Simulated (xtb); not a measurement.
**Property calculation, with input and output: CH$_{5}$NSSi**

The run: property calculation of CH$_{5}$NSSi. Method and program: GFN2-xTB, ALPB solvent methanol (xtb 6.7.1).

The geometry was optimised with GFN2-xTB.

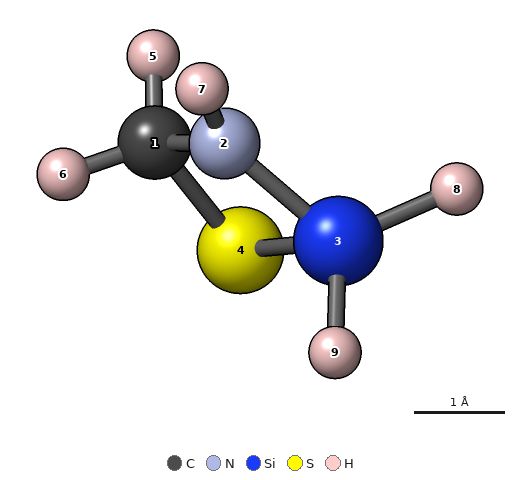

The structure as given in the input (ball-and-stick view, seen at a tilt; atoms are numbered from 1 in the order of the input). Bond lengths as drawn: C–H 1.09 Å, C–N 1.44 Å, C–S 1.83 Å, H–N 1.01 Å, H–Si 1.46 Å, N–Si 1.71 Å and S–Si 2.16 Å.

Results in brief

- outcome: converged
- electrons treated: 24
- total energy: −12.621543 hartree
- dispersion energy: −0.005811 hartree
- solvation energy: −0.007030 hartree
- basis functions: 33
- HOMO: −9.88 eV
- LUMO: −6.18 eV
- dipole moment: 4.16 D
- hardware: 1 thread of Intel Xeon (Granite Rapids), 64 GiB of memory available, shared host
- peak memory: 0.068 GiB

The input (in.coord)
```
$coord angs
    -0.4120400     0.9428900    -0.6079200  C
     0.7422000     0.1523500    -0.2749300  N
     0.1411800    -1.0656900     0.7648000  Si
    -1.6684900     0.0501900     0.3706300  S
    -0.6739500     0.9178200    -1.6691700  H
    -0.3421400     1.9817700    -0.2741800  H
     1.6293800     0.3672000    -0.6977700  H
     0.0960400    -2.4165600     0.2186300  H
     0.5762300    -0.9762700     2.1528000  H
$end
```

File .CHRG
```
0
```

File .UHF
```
0
```

Launched with:
```bash
xtb in.coord --gfn2 --alpb methanol --lmo --dipole --cma > xtb.out 2> xtb.err
```

Output
```
* xtb version 6.7.1
   ID    Z sym.   atoms
    1    6 C      1
    2    7 N      2
    3   14 Si     3
    4   16 S      4
    5    1 H      5-9

           -------------------------------------------------
          |                Calculation Setup                |
           -------------------------------------------------

          program call               : xtb in.coord --gfn2 --alpb methanol --lmo --dipole --cma
          coordinate file            : in.coord
          omp threads                :                     1

molecular fragmentation (1/2 indicates fragments):
111112112
# atoms in fragment 1/2:     7     2
 fragment masses (1/2) :       89.19        2.02
CMA distance (Bohr)    :   2.184
constraining FC (au)   :  0.0500

           -------------------------------------------------
          |                 G F N 2 - x T B                 |
           -------------------------------------------------

      * Hamiltonian:
        H0-scaling (s, p, d)           1.850000    2.230000    2.230000
        zeta-weighting                 0.500000
      * Dispersion:
        s8                             2.700000
        a1                             0.520000
        a2                             5.000000
        s9                             5.000000
      * Repulsion:
        kExp                           1.500000    1.000000
        rExp                           1.000000
      * Coulomb:
        alpha                          2.000000
        third order                    shell-resolved
        anisotropic                    true
        a3                             3.000000
        a5                             4.000000
        cn-shift                       1.200000
        cn-exp                         4.000000
        max-rad                        5.000000

      * Solvation model:               ALPB
        Solvent                        methanol
        Parameter file                 internal GFN2-xTB/ALPB
        Dielectric constant                3.2700E+01
        Reference state                gsolv [1 M gas/solution]
        Free energy shift                  3.9449E-03 Eh       2.4755E+00 kcal/mol
        Temperature                        2.9815E+02 K
        Density                            7.9200E-01 kg/L
        Solvent mass                       3.2040E+01 g/mol
        Interaction kernel             P16
        Born radius scaling (c1)           1.6600E+00
        Born radii integrator          GBOBC
        Born offset                        0.0000E+00 a0       0.0000E+00 AA
        H-bond correction              true
        Ion screening                  false
        Surface tension                    1.0000E-05 Eh       1.5569E+01 dyn/cm
        Grid points                               230 per atom

          ...................................................
          :                      SETUP                      :
          :.................................................:
          :  # basis functions                  33          :
          :  # atomic orbitals                  31          :
          :  # shells                           15          :
          :  # electrons                        24          :
          :  max. iterations                   250          :
          :  Hamiltonian                  GFN2-xTB          :
          :  restarted?                      false          :
          :  GBSA solvation                   true          :
          :  PC potential                    false          :
          :  electronic temp.          300.0000000     K    :
          :  accuracy                    1.0000000          :
          :  -> integral cutoff          0.2500000E+02      :
          :  -> integral neglect         0.1000000E-07      :
          :  -> SCF convergence          0.1000000E-05 Eh   :
          :  -> wf. convergence          0.1000000E-03 e    :
          :  Broyden damping             0.4000000          :
          :  net charge                          0          :
          :  unpaired electrons                  0          :
          ...................................................

 iter      E             dE          RMSdq      gap      omega  full diag
   1    -12.6469098 -0.126469E+02  0.988E+00    4.17       0.0  T
   2    -12.7285616 -0.816518E-01  0.472E+00    3.65       1.0  T
   3    -12.7259001  0.266145E-02  0.330E+00    4.10       1.0  T
   4    -12.7366346 -0.107344E-01  0.128E+00    3.58       1.0  T
   5    -12.7356264  0.100813E-02  0.962E-01    3.86       1.0  T
   6    -12.7372510 -0.162452E-02  0.221E-01    3.70       1.0  T
   7    -12.7372709 -0.199883E-04  0.105E-01    3.71       1.0  T
   8    -12.7372736 -0.261542E-05  0.662E-02    3.72       1.0  T
   9    -12.7372808 -0.720619E-05  0.211E-02    3.70       1.6  T
  10    -12.7372816 -0.803264E-06  0.782E-03    3.71       4.3  T
  11    -12.7372817 -0.152944E-06  0.369E-03    3.70       9.0  T
  12    -12.7372817 -0.388171E-08  0.158E-03    3.70      21.1  T
  13    -12.7372817 -0.452323E-09  0.328E-04    3.70     101.8  T
  14    -12.7372817 -0.269829E-10  0.156E-04    3.70     213.1  T

   *** convergence criteria satisfied after 14 iterations ***

         #    Occupation            Energy/Eh            Energy/eV
      -------------------------------------------------------------
         1        2.0000           -0.7579890             -20.6259
       ...           ...                  ...                  ...
         6        2.0000           -0.5236388             -14.2489
         7        2.0000           -0.4906436             -13.3511
         8        2.0000           -0.4538728             -12.3505
         9        2.0000           -0.4440685             -12.0837
        10        2.0000           -0.4049224             -11.0185
        11        2.0000           -0.3890445             -10.5864
        12        2.0000           -0.3631090              -9.8807 (HOMO)
        13                         -0.2269643              -6.1760 (LUMO)
        14                         -0.2079336              -5.6582
        15                         -0.1714547              -4.6655
        16                         -0.1281266              -3.4865
        17                         -0.0878343              -2.3901
       ...                                ...                  ...
        31                          0.7170570              19.5121
      -------------------------------------------------------------
                  HL-Gap            0.1361447 Eh            3.7047 eV
             Fermi-level           -0.2950366 Eh           -8.0284 eV

 localization/xTB-IFF output generation
 averaging CT terms over            1  occ. levels
 averaging CT terms over            1  virt. levels
 dipole moment from electron density (au)
     X       Y       Z
  -1.6143   0.2707  -0.0252  total (Debye):    4.161
cpu  time for init local
 initialization of trafo matrix to unity

 converged in     13 iterations, threshold :   0.94410483D-06
 lmo centers(Z=2) and atoms on file <lmocent.coord>
 LMO Fii/eV  ncent    charge center   contributions...
    1 sigma -15.98   1.91  -0.17264  -1.26359   0.02536    2  N :  0.56    1  C :  0.46
    2 sigma -15.10   1.94  -2.09703  -0.67857   0.00958    2  N :  0.58    7  H :  0.42
    3 sigma -14.55   1.89   2.37573  -1.30455   0.00712    4  S :  0.56    1  C :  0.46
    4 sigma -14.47   1.97   0.94223  -2.99419  -1.11179    1  C :  0.51    5  H :  0.49
    5 sigma -14.47   1.97   0.96057  -3.01002   1.12390    1  C :  0.51    6  H :  0.49
    6 sigma -14.43   2.03   0.44577   3.56158  -1.73529    8  H :  0.52    3  Si:  0.47
    7 sigma -14.42   2.03   0.44757   3.58050   1.73884    9  H :  0.52    3  Si:  0.47
    8 pi    -13.73   1.63  -0.75559   0.32717  -0.48339    2  N :  0.74    3  Si:  0.27
    9 sigma -13.60   1.75   2.78633   1.01952   0.00505    4  S :  0.69    3  Si:  0.31
   10 LP    -13.21   1.05   4.90583  -0.21760  -2.59377    4  S :  0.98
   11 LP    -13.21   1.05   4.92883  -0.21632   2.58805    4  S :  0.98
   12 pi    -13.12   1.52  -0.80310   0.17991   0.59878    2  N :  0.78    3  Si:  0.22
 starting deloc pi regularization ...
 thr    2.2000000000000002      # pi deloc LMO           1
 files:
 coordprot.0/xtbscreen.xyz/xtblmoinfo/lmocent.coord
 with protonation site input, xtbdock and
 LMO center info written

 SCC (total)                   0 d,  0 h,  0 min,  0.006 sec
 SCC setup                      ...        0 min,  0.000 sec (  3.757%)
 Dispersion                     ...        0 min,  0.000 sec (  0.539%)
 classical contributions        ...        0 min,  0.000 sec (  0.163%)
 integral evaluation            ...        0 min,  0.001 sec ( 11.896%)
 iterations                     ...        0 min,  0.002 sec ( 38.956%)
 molecular gradient             ...        0 min,  0.001 sec ( 21.225%)
 printout                       ...        0 min,  0.001 sec ( 23.309%)

         :::::::::::::::::::::::::::::::::::::::::::::::::::::
         ::                     SUMMARY                     ::
         :::::::::::::::::::::::::::::::::::::::::::::::::::::
         :: total energy             -12.621543192505 Eh    ::
         :: total w/o Gsasa/hb       -12.617639282113 Eh    ::
         :: gradient norm              0.007467761030 Eh/a0 ::
         :: HOMO-LUMO gap              3.704686071187 eV    ::
         ::.................................................::
         :: SCC energy               -12.737279421070 Eh    ::
         :: -> isotropic ES            0.035650569405 Eh    ::
         :: -> anisotropic ES          0.000733150745 Eh    ::
         :: -> anisotropic XC          0.003031550709 Eh    ::
         :: -> dispersion             -0.005811112332 Eh    ::
         :: -> Gsolv                  -0.007029734480 Eh    ::
         ::    -> Gelec               -0.003125824088 Eh    ::
         ::    -> Gsasa               -0.006859655693 Eh    ::
         ::    -> Ghb                 -0.000989174514 Eh    ::
         ::    -> Gshift               0.003944919816 Eh    ::
         :: repulsion energy           0.115736228565 Eh    ::
         :: add. restraining           0.000000000000 Eh    ::
         :: total charge               0.000000000000 e     ::
         :::::::::::::::::::::::::::::::::::::::::::::::::::::

           -------------------------------------------------
          |                Property Printout                |
           -------------------------------------------------

    * Orbital Energies and Occupations

         #    Occupation            Energy/Eh            Energy/eV
      -------------------------------------------------------------
         1        2.0000           -0.7579890             -20.6259
         2        2.0000           -0.6818393             -18.5538
         3        2.0000           -0.6336315             -17.2420
         4        2.0000           -0.5760848             -15.6761
         5        2.0000           -0.5394376             -14.6788
         6        2.0000           -0.5236388             -14.2489
         7        2.0000           -0.4906436             -13.3511
         8        2.0000           -0.4538728             -12.3505
         9        2.0000           -0.4440685             -12.0837
        10        2.0000           -0.4049224             -11.0185
        11        2.0000           -0.3890445             -10.5864
        12        2.0000           -0.3631090              -9.8807 (HOMO)
        13                         -0.2269643              -6.1760 (LUMO)
        14                         -0.2079336              -5.6582
        15                         -0.1714547              -4.6655
        16                         -0.1281266              -3.4865
        17                         -0.0878343              -2.3901
        18                         -0.0740769              -2.0157
        19                         -0.0116421              -0.3168
        20                          0.0068655               0.1868
        21                          0.0102266               0.2783
        22                          0.0391444               1.0652
        23                          0.1131613               3.0793
       ...                                ...                  ...
        31                          0.7170570              19.5121
      -------------------------------------------------------------
                  HL-Gap            0.1361447 Eh            3.7047 eV
             Fermi-level           -0.2950366 Eh           -8.0284 eV

     #   Z          covCN         q      C6AA      α(0)
     1   6 C        4.005     0.080    19.185     6.223
     2   7 N        2.763    -0.334    28.581     7.940
     3  14 Si       3.814     0.535    95.975    18.742
     4  16 S        2.016    -0.413   159.363    21.247
     5   1 H        0.924     0.028     2.618     2.530
     6   1 H        0.924     0.029     2.605     2.524
     7   1 H        0.860     0.171     1.269     1.765
     8   1 H        0.920    -0.047     4.019     3.135
     9   1 H        0.920    -0.048     4.033     3.141

 Mol. C6AA /au·bohr⁶  :       1622.588796
 Mol. C8AA /au·bohr⁸  :      61238.755027
 Mol. α(0) /au        :         67.246041

Wiberg/Mayer (AO) data.
largest (>0.10) Wiberg bond orders for each atom

 ---------------------------------------------------------------------------
     #   Z sym  total        # sym  WBO       # sym  WBO       # sym  WBO
 ---------------------------------------------------------------------------
     1   6 C    3.977 --     2 N    1.048     4 S    1.017     5 H    0.973
                             6 H    0.973
     2   7 N    3.285 --     3 Si   1.165     1 C    1.048     7 H    0.947
     3  14 Si   3.758 --     2 N    1.165     8 H    0.873     9 H    0.873
                             4 S    0.852
     4  16 S    2.013 --     1 C    1.017     3 Si   0.852
     5   1 H    0.999 --     1 C    0.973
     6   1 H    0.999 --     1 C    0.973
     7   1 H    0.971 --     2 N    0.947
     8   1 H    0.998 --     3 Si   0.873
     9   1 H    0.998 --     3 Si   0.873
 ---------------------------------------------------------------------------

Topologies differ in total number of bonds
Writing topology from bond orders to xtbtopo.mol

molecular dipole:
                 x           y           z       tot (Debye)
 q only:       -1.282       0.602      -0.013
   full:       -1.614       0.271      -0.025       4.161
molecular quadrupole (traceless):
                xx          xy          yy          xz          yz          zz
 q only:       -5.641       1.162       5.288       0.035       0.002       0.353
  q+dip:       -8.804       2.024       5.288       0.106       0.010       3.516
   full:       -7.053       1.397       6.579       0.112       0.036       0.474

           -------------------------------------------------
          | TOTAL ENERGY              -12.621543192505 Eh   |
          | GRADIENT NORM               0.007467761030 Eh/α |
          | HOMO-LUMO GAP               3.704686071187 eV   |
           -------------------------------------------------

------------------------------------------------------------------------
------------------------------------------------------------------------
 total:
 *  cpu-time:     0 d,  0 h,  0 min,  0.012 sec
 * ratio c/w:     0.997 speedup
 SCF:
 *  cpu-time:     0 d,  0 h,  0 min,  0.006 sec
 * ratio c/w:     1.000 speedup
```

Standard error
```
normal termination of xtb
```
